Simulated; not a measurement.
```sh
dft run in.yaml --threads 2 --pin off --events-out ev --progress --plain --max-ram 4352MiB
```

```yaml
crystal:
  periodic: [false, false, false]
  atoms:
    - {symbol: O, position_ang: [-0.297456, -0.237714, -1.520142]}
    - {symbol: Si, position_ang: [0.318689, 0.739356, -0.524772]}
    - {symbol: S, position_ang: [0.230499, 0.122131, 1.453700]}
    - {symbol: O, position_ang: [-0.539332, -1.311300, 1.154745]}
    - {symbol: H, position_ang: [0.964963, 2.049462, -0.747959]}
    - {symbol: H, position_ang: [-0.677365, -1.361935, 0.184428]}
basis:
  gaussian: {orbitals: def2-TZVPP}
hamiltonian: {xc: r2scan, dispersion: d4}
```

Describe the molecule in this file.

The molecule is H2O2SSi. This geometry has Cs symmetry. All atoms lie on one plane. Coordination: 1 Si trigonal planar; 1 S bent; 1 O bent.

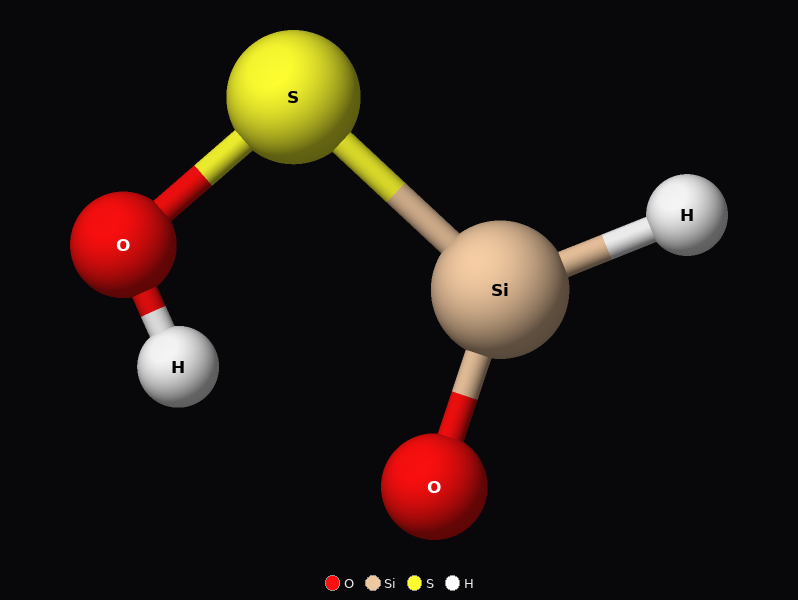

The r2SCAN-D4/def2-TZVPP run behind this (6 atoms in its input) took 2.6 s on 2 threads of Intel Xeon. The host was shared, so the time is rough. The program was a development build.
